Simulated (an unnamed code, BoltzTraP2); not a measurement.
**KLiBr2 (invented, alpha-NaFeO2 type): deformation potentials from strained cells**

What does a small strain do to the gap and valleys of KLiBr2 (invented, alpha-NaFeO2 type)? The cell was relaxed beforehand at this level; its volume lies 3.8 % under that of the starting entry.

Method: DFT PBEsol, scalar-relativistic, plane waves, PAW, in the unnamed code.

## Step 1: The starting structure

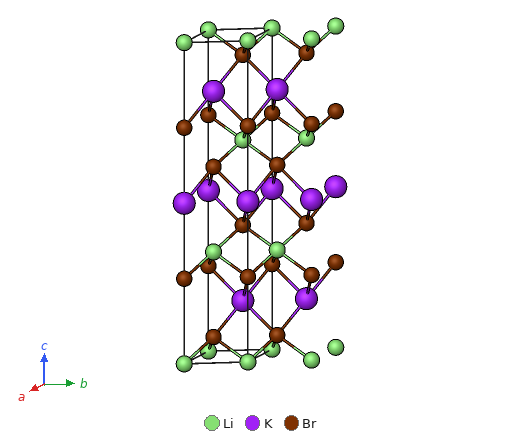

The starting structure, seen slightly off an axis (lithium green, potassium purple, bromine brown). 1×2×1 cells are drawn. This picture shows the conventional cell, with its axes. Bonds to atoms that aren't drawn are left out. Some periodic images of atoms are drawn too.

## Step 2: Tighter thresholds

The runs that follow take small differences, which need a base closer to rest than an ordinary relaxation gives.

input.yaml

```yaml
crystal:
  lattice:
    - [2.0848708093, 1.2037005536, 7.1096984448]
    - [-2.0848708093, 1.2037005536, 7.1096984448]
    - [0.0, -2.4074016154, 7.1096983587]
  atoms:
    - { symbol: Li, position: [1.0, 0.0, 0.0] }
    - { symbol: K, position: [0.5, 0.5, 0.5] }
    - { symbol: Br, position: [0.2649406359, 0.2649406359, 0.2649406359] }
    - { symbol: Br, position: [0.7350593641, 0.7350593641, 0.7350593641] }
kpoints:
  mp_grid: { grid: [6, 6, 6] }
hamiltonian:
  xc: pbesol
scf:
  occupations: { method: fixed }
output:
  forces: true
  stress: true
  eigenvalues: true
relax:
  adjacent_minimum: "off"
  f_tol: 0.001
  max_steps: 60
  cell: { stress_tol: 0.01 }
```

On the command line:

```sh
> dft run input.yaml --threads 2 --pin off --max-ram 5120MiB --backend cpu --events-out ev --progress --plain --runs-dir out
```

Numbers of over 12 decimals in the logs are rounded to 6 here.

Log:

```text
[...]
cell:  # Å, volume = 107.0147 Å³
    - [2.083139, 1.202701, 7.118957]
    - [-2.083139, 1.202701, 7.118957]
    - [0, -2.405402, 7.118957]
  atoms:
    - { symbol: Li, position: [1.0, 5.551115123125783e-17, 0.0] }
    - { symbol: K, position: [0.5, 0.5, 0.500000] }
    - { symbol: Br, position: [0.264971, 0.264971, 0.264971] }
    - { symbol: Br, position: [0.735029, 0.735029, 0.735029] }
[key lines of the parts left out:]
SCF converged after 4 iterations
Free energy (F): -7198.383443 eV
Fermi energy:    1.884606 eV
P = ⅓ Tr σ = -0.0011 GPa (-0.011 kbar)
```

Wall time 3.3 s (2 threads of AMD EPYC 9R45, shared host); peak memory 0.47 GiB; 6.3 s of CPU time.

The steps of the relaxation:

```tsv
step	energy less that of the first step (eV)	largest force component (eV/Å)	pressure (GPa)	volume (Å³)
1	0.0000	0.0024	0.00	107.05
2	0.0000	0.0001	0.00	107.02
3	0.0000	0.0012	0.00	107.02
4	0.0000	0.0017	0.00	107.03
5	0.0000	0.0001	0.00	107.01
6*	0.0000	0.0001	0.00	107.01
```

Relaxation steps marked * repeat the geometry before them on a plane-wave basis chosen anew for their cell, so energy and pressure can jump there. Relaxation step 4 was tried and not accepted.

Forces are held to the 12 operations that the run works with; a distortion that breaks them can't arise in this run.

```tsv
conventional cell, symmetrised	before	after	change
a (Å)	4.170	4.166	-0.1 %
b (Å)	4.170	4.166	-0.1 %
c (Å)	21.329	21.357	+0.1 %
volume (Å³/atom)	26.76	26.75	-0.0 %
```

The relaxed structure:

```xyz
4
Lattice="2.0831 1.2027 7.1190 -2.0831 1.2027 7.1190 0.0000 -2.4054 7.1190" Properties=species:S:1:pos:R:3 pbc="T T T"
Li    2.0831    1.2027    7.1190
K     0.0000    0.0000   10.6784
Br    0.0000    0.0000    5.6589
Br    0.0000    0.0000   15.6979
```

This step gave:

```yaml
free_energy: -7198.3834 eV
pressure: -0.001062 GPa
energy_per_atom: -1799.5959 eV
volume_per_atom: 26.75 Å³
vbm_k: 0, 0, 0
cbm_k: 0, 0, 0
gap_on_the_ground_state_mesh: 4.341 eV
direct_gap_on_the_ground_state_mesh: 4.341 eV
```

## Step 3: Effective masses

Central differences along 13 directions give the curvature at each extremum. Two step lengths are used, which the caption names.

input.yaml

```yaml
crystal:
  lattice:
    - [2.0831389144, 1.2027006433, 7.1189572739]
    - [-2.0831389144, 1.2027006433, 7.1189572739]
    - [0.0, -2.4054017956, 7.1189571879]
  atoms:
    - { symbol: Li, position: [1.0, 0.0, 0.0] }
    - { symbol: K, position: [0.5, 0.5, 0.5] }
    - { symbol: Br, position: [0.2649708044, 0.2649708044, 0.2649708044] }
    - { symbol: Br, position: [0.7350291956, 0.7350291956, 0.7350291956] }
kpoints:
  mp_grid: { grid: [6, 6, 6] }
hamiltonian:
  xc: pbesol
scf:
  occupations: { method: gaussian, width: 0.01 }
  n_extra_bands: 10
output:
  eigenvalues: true
  eigenstates:
    kpoints:
      - [0.0, 0.0, 0.0]
      - [0.002652335, -0.002652335, 0.0]
      - [0.001531326, 0.001531326, -0.003062653]
      - [0.009064138, 0.009064138, 0.009064138]
      - [0.002958295, -0.000792673, -0.002165622]
      - [0.000792673, -0.002958295, 0.002165622]
      - [0.008284797, 0.004533829, 0.006409313]
      - [-0.004533829, -0.008284797, -0.006409313]
      [... 98 more points cut here ...]
checkpoint:
  read: start.run
  write: ck
  compress: false
  write_wavefunctions: false
  write_every: 100000
```

Log:

```text
Warning: checkpoint.read: basis.xc_grid differs: saved 2, current 1 (points along each axis for each point of the dense box; where the key is left out runs that use forces, runs that use the stress, dielectric runs by a finite field, finite-displacement phonons, runs of phonons.displacement_patterns under a GGA or a meta-GGA, phonons by method: dfpt, dielectric runs by the response, runs on support functions, runs on [...]
[...]
--- Band table (eV; the first three rows and the last of 32) ---
  k-point 0: bands = [... 9 lower, 1.5419, 1.8799, 1.8799, 1.8846, 6.2252, 7.7323, 8.9285, 10.0167, ... 6 higher]
  k-point 1: bands = [... 9 lower, 1.3580, 1.3814, 1.8007, 1.8417, 6.9656, 8.2602, 9.1860, 9.8568, ... 6 higher]
  k-point 2: bands = [... 9 lower, 0.7937, 1.1104, 1.5851, 1.7452, 8.1015, 8.2803, 9.2498, 10.0550, ... 6 higher]
  k-point 31: bands = [... 9 lower, 1.6644, 1.6644, 1.7485, 1.7485, 7.3602, 7.7954, 8.1391, 9.7606, ... 6 higher]
[key lines of the parts left out:]
SCF converged after 3 iterations
Free energy (F): -7198.383505 eV
Fermi energy:    4.054928 eV
```

Elapsed: 1.6 s, on 2 threads; peak memory 0.46 GiB.

This step gave:

| Property | Result |
| --- | --- |
| free energy | -7198.3835 eV |
| gap | 4.341 eV |
| least direct gap at the extrema | 4.341 eV |

Principal masses from central differences at 0.008 and 0.03 1/Å; none where several bands meet, where no mass tensor could be fitted or where the gap at the point is too small for a parabola; none for the valence maximum, since another band lies close below it and the curvature changes within a few kT or between the two step lengths. Band extrema:

```tsv
band	point	k1	k2	k3	valleys in the zone	degeneracy	E - E_VBM (eV)	direct gap there (eV)	m1 (m_e)	m2 (m_e)	m3 (m_e)	DOS mass of one valley (m_e)	conductivity mass (m_e)	non-parabolicity (1/eV)
conduction	Γ	0	0	0	1	1	4.341	4.341	0.326	0.366	0.366	0.352	0.351	-
valence	Γ	0	0	0	1	1	0	4.341	-	-	-	-	-	-
```

The refined gap is 4.341 eV, within a few meV of the value on the ground-state mesh.

## Step 4: Strained cell: uniform, +0.5 %

Uniform scaling of the cell gives the volume potentials and the stiffness against it.

The cell differs from the one that the last finished run ended in (a 7.514 → 7.552 Å, b 7.514 → 7.552 Å, c 7.514 → 7.552 Å).

input.yaml

```yaml
crystal:
  lattice:
    - [2.093554609, 1.2087141465, 7.1545520603]
    - [-2.093554609, 1.2087141465, 7.1545520603]
    - [0.0, -2.4174288046, 7.1545519739]
  atoms:
    - { symbol: Li, position: [1.0, 0.0, 0.0] }
    - { symbol: K, position: [0.5, 0.5, 0.5] }
    - { symbol: Br, position: [0.2649708044, 0.2649708044, 0.2649708044] }
    - { symbol: Br, position: [0.7350291956, 0.7350291956, 0.7350291956] }
kpoints:
  mp_grid: { grid: [6, 6, 6] }
hamiltonian:
  xc: pbesol
scf:
  occupations: { method: gaussian, width: 0.01 }
  n_extra_bands: 7
output:
  forces: true
  stress: true
  eigenvalues: true
  eigenstates: { kpoints: [[0.0, 0.0, 0.0], [0.0, 0.0, 0.0]] }
  write_potential: true
  volumetric_format: npy
relax:
  adjacent_minimum: "off"
  f_tol: 0.002
  max_steps: 30
```

Log:

```text
[...]
--- Relaxed structure (3 steps of the walk, 3 accepted, 0 SCFs on fresh bases) ---
  F+E_penalty+E_count = -7198.38187399 eV   max|allowed force component| = 2.735e-7 eV/Å
  atoms:
    - { symbol: Li, position: [1.0, 1.1102230246251565e-16, -5.551115123125783e-17] }
    - { symbol: K, position: [0.500000, 0.500000, 0.500000] }
    - { symbol: Br, position: [0.264877, 0.264877, 0.264877] }
    - { symbol: Br, position: [0.735123, 0.735123, 0.735123] }
[key lines of the parts left out:]
SCF converged after 4 iterations
Free energy (F): -7198.381874 eV
Fermi energy:    3.910420 eV
P = ⅓ Tr σ = -0.3055 GPa (-3.055 kbar)
```

Wall time 1.9 s (2 threads); peak memory 0.47 GiB.

Hardly anything moved in the relaxation; the energy changed by under 0.2 meV an atom.

From the run's Fermi level; bands 1 to 13 are filled. Levels at the listed points:

```tsv
k1	k2	k3	band 11 (eV)	band 12 (eV)	band 13 (eV)	band 14 (eV)	band 15 (eV)	band 16 (eV)
0	0	0	-2.151	-2.151	-2.151	2.151	3.689	4.89
0	0	0	-2.151	-2.151	-2.151	2.151	3.689	4.89
```

The pressure is -0.31 GPa.

## Step 5: Strained cell: uniform, -0.5 %

The same strain reversed: the difference of the two runs gives the linear term.

The cell differs from the one that the last finished run ended in (a 7.552 → 7.477 Å, b 7.552 → 7.477 Å, c 7.552 → 7.477 Å).

input.yaml, as its differences from that of step 4:

```diff
@@ -2,5 +2,5 @@
   lattice:
-    - [2.093554609, 1.2087141465, 7.1545520603]
-    - [-2.093554609, 1.2087141465, 7.1545520603]
-    - [0.0, -2.4174288046, 7.1545519739]
+    - [2.0727232198, 1.1966871401, 7.0833624876]
+    - [-2.0727232198, 1.1966871401, 7.0833624876]
+    - [0.0, -2.3933747867, 7.083362402]
   atoms:
```

Log:

```text
[...]
Crystal: 4 atoms, lattice volume = 105.418 Å³
Basis set: ecut = 420 eV, 2021 PW (Γ), FFT grids on a1−a2, a2, −a2+a3, exchange–correlation on 60×100×60 points (8 copies of the dense FFT grid, shifted against one another)
Bands: 20, of which v1, the nominal top of the filled ones, is band 13 counted from 1 (12 counted from 0)
Symmetry: 12 space group operations
[...]
--- Relaxed structure (3 steps of the walk, 3 accepted, 0 SCFs on fresh bases) ---
  F+E_penalty+E_count = -7198.38183808 eV   max|allowed force component| = 6.675e-6 eV/Å
  atoms:
    - { symbol: Li, position: [1.0, 0.0, 5.551115123125783e-17] }
    - { symbol: K, position: [0.5, 0.5, 0.500000] }
    - { symbol: Br, position: [0.265064, 0.265064, 0.265064] }
    - { symbol: Br, position: [0.734936, 0.734936, 0.734936] }
[key lines of the parts left out:]
SCF converged after 4 iterations
Free energy (F): -7198.381838 eV
Fermi energy:    4.203061 eV
P = ⅓ Tr σ = 0.3275 GPa (3.275 kbar)
```

It took 1.9 s on 2 threads; peak memory 0.47 GiB; 3.5 s of CPU time.

No atom moved by 0.005 Å in the relaxation.

From the run's Fermi level; bands 1 to 13 are filled. Levels at the listed points:

```tsv
k1	k2	k3	band 11 (eV)	band 12 (eV)	band 13 (eV)	band 14 (eV)	band 15 (eV)	band 16 (eV)
0	0	0	-2.2	-2.2	-2.191	2.191	3.664	4.855
0	0	0	-2.2	-2.2	-2.191	2.191	3.664	4.855
```

The pressure is 0.33 GPa.

## Step 6: Strained cell: along x, +0.5 %

A stretch along x gives the potentials and stresses for that axis.

input.yaml, as its differences from that of step 5:

```diff
@@ -2,5 +2,5 @@
   lattice:
-    - [2.0727232198, 1.1966871401, 7.0833624876]
-    - [-2.0727232198, 1.1966871401, 7.0833624876]
-    - [0.0, -2.3933747867, 7.083362402]
+    - [2.093554609, 1.2027006433, 7.1189572739]
+    - [-2.093554609, 1.2027006433, 7.1189572739]
+    - [0.0, -2.4054017956, 7.1189571879]
   atoms:
```

Log:

```text
[...]
Crystal: 4 atoms, lattice volume = 107.550 Å³
Basis set: ecut = 420 eV, 2083 PW (Γ), FFT grids on a1−a2, a2, −a2+a3, exchange–correlation on 60×108×60 points (8 copies of the dense FFT grid, shifted against one another)
Bands: 20, of which v1, the nominal top of the filled ones, is band 13 counted from 1 (12 counted from 0)
Symmetry: 4 space group operations
[...]
--- Relaxed structure (3 steps of the walk, 3 accepted, 0 SCFs on fresh bases) ---
  F+E_penalty+E_count = -7198.38320901 eV   max|allowed force component| = 1.662e-3 eV/Å
  atoms:
    - { symbol: Li, position: [1.0, 5.551115123125783e-17, 5.551115123125783e-17] }
    - { symbol: K, position: [0.5, 0.5, 0.5] }
    - { symbol: Br, position: [0.264209, 0.264209, 0.266462] }
    - { symbol: Br, position: [0.735791, 0.735791, 0.733538] }
[key lines of the parts left out:]
SCF converged after 4 iterations
Free energy (F): -7198.383209 eV
Fermi energy:    4.010872 eV
P = ⅓ Tr σ = -0.0986 GPa (-0.986 kbar)
```

Elapsed: 3.4 s, on 2 threads; peak memory 0.51 GiB; 6.6 s of CPU time.

Step by step:

```tsv
step	energy less that of the first step (eV)	largest force component (eV/Å)
1	0.0000	0.0074
2	0.0000	0.0026
3	0.0000	0.0017
```

Forces are held to the 4 operations that the run works with; a distortion that breaks them can't arise in this run.

Final coordinates:

```
Li K Br
1.0
     2.09355    1.20270    7.11896
    -2.09355    1.20270    7.11896
     0.00000   -2.40540    7.11896
Li K Br
1 1 2
Direct
  0.00000 0.00000 0.00000
  0.50000 0.50000 0.50000
  0.26421 0.26421 0.26646
  0.73579 0.73579 0.73354
```

From the run's Fermi level; bands 1 to 13 are filled. Levels at the listed points:

```tsv
k1	k2	k3	band 11 (eV)	band 12 (eV)	band 13 (eV)	band 14 (eV)	band 15 (eV)	band 16 (eV)
0	0	0	-2.177	-2.177	-2.161	2.161	3.671	4.885
0	0	0	-2.177	-2.177	-2.161	2.161	3.671	4.885
```

## Step 7: Strained cell: along x, -0.5 %

The opposite sign, so that central differences cancel the even orders.

The cell differs from the one that the last finished run ended in (γ 32.3 → 32.0°; other edges change by under 0.2 %).

input.yaml, as its differences from that of step 6:

```diff
@@ -2,4 +2,4 @@
   lattice:
-    - [2.093554609, 1.2027006433, 7.1189572739]
-    - [-2.093554609, 1.2027006433, 7.1189572739]
+    - [2.0727232198, 1.2027006433, 7.1189572739]
+    - [-2.0727232198, 1.2027006433, 7.1189572739]
     - [0.0, -2.4054017956, 7.1189571879]
```

Log:

```text
[...]
Crystal: 4 atoms, lattice volume = 106.480 Å³
Basis set: ecut = 420 eV, 2055 PW (Γ), FFT grids on a1−a2, a2, −a2+a3, exchange–correlation on 60×108×60 points (8 copies of the dense FFT grid, shifted against one another)
Bands: 20, of which v1, the nominal top of the filled ones, is band 13 counted from 1 (12 counted from 0)
Symmetry: 4 space group operations
[...]
--- Relaxed structure (3 steps of the walk, 3 accepted, 0 SCFs on fresh bases) ---
  F+E_penalty+E_count = -7198.38320774 eV   max|allowed force component| = 1.551e-3 eV/Å
  atoms:
    - { symbol: Li, position: [1.0, 5.551115123125783e-17, -5.551115123125783e-17] }
    - { symbol: K, position: [0.5, 0.5, 0.5] }
    - { symbol: Br, position: [0.265718, 0.265718, 0.263511] }
    - { symbol: Br, position: [0.734282, 0.734282, 0.736489] }
[key lines of the parts left out:]
SCF converged after 4 iterations
Free energy (F): -7198.383208 eV
Fermi energy:    4.103868 eV
P = ⅓ Tr σ = 0.0998 GPa (0.998 kbar)
```

Wall time 3.4 s (2 threads); peak memory 0.52 GiB; 6.5 s of CPU time.

The steps of the relaxation:

```tsv
step	energy less that of the first step (eV)	largest force component (eV/Å)
1	0.0000	0.0074
2	0.0000	0.0025
3	0.0000	0.0016
```

The run keeps the 4 symmetry operations that it works with, so distortions that break them were not tested.

The relaxed structure:

```
Li K Br
1.0
     2.07272    1.20270    7.11896
    -2.07272    1.20270    7.11896
     0.00000   -2.40540    7.11896
Li K Br
1 1 2
Direct
  0.00000 0.00000 0.00000
  0.50000 0.50000 0.50000
  0.26572 0.26572 0.26351
  0.73428 0.73428 0.73649
```

From the run's Fermi level; bands 1 to 13 are filled. Levels at the listed points:

```tsv
k1	k2	k3	band 11 (eV)	band 12 (eV)	band 13 (eV)	band 14 (eV)	band 15 (eV)	band 16 (eV)
0	0	0	-2.187	-2.177	-2.175	2.175	3.679	4.857
0	0	0	-2.187	-2.177	-2.175	2.175	3.679	4.857
```

From the first step to the last the energy fell by 0.000 eV, and the largest move was 0.005 Å (Br3 and 1 other atom alike).

[end of part 1 of 2]

[Launcher and loader lines and one remark on files are left out of these logs.]

[Logs are printed without paths, hosts, clocks, repeated set-up lines and the standing remarks that a program may print on its own settings, such as how far it seeks lower states.]

[Hosts, paths, dates, database ids (printed as entryN), source tags and the programs' standing remarks are cut or masked in the printed files.]
